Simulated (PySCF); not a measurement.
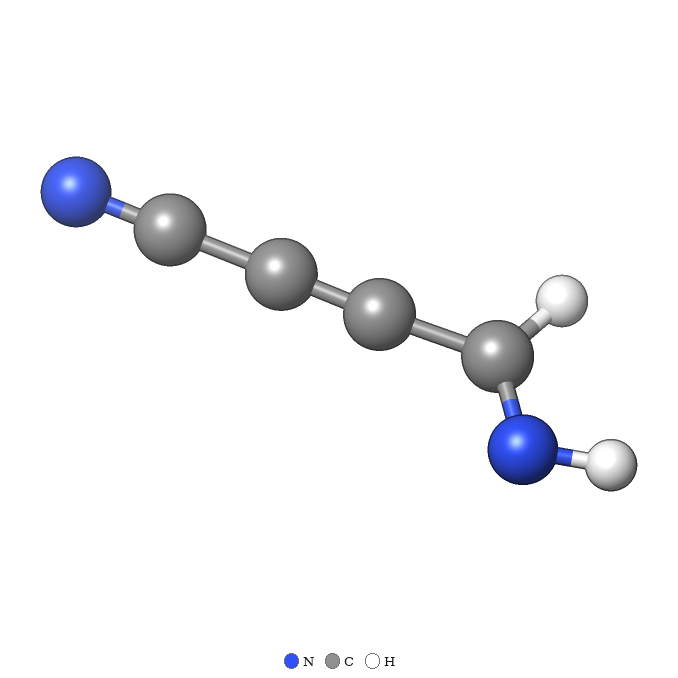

The geometry was computed by an optimisation with PBE0-D3(BJ)/def2-SVP. No frequency run is at hand to confirm it as a minimum.

Give the structural formula.

SMILES: [H]/N=C/C#CC#N

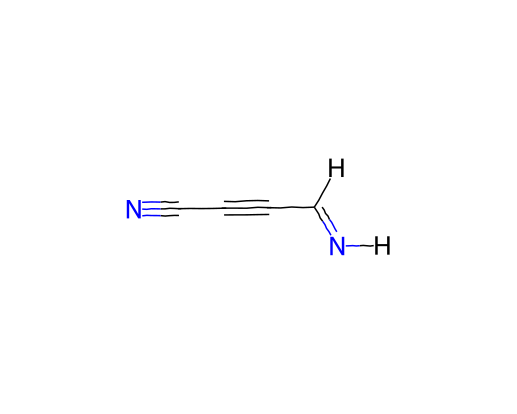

Timing: the PBE0-D3(BJ)/def2-SVP geometry optimisation behind this (8 atoms in its input) took 12 s of wall time on one thread (processor not recorded).
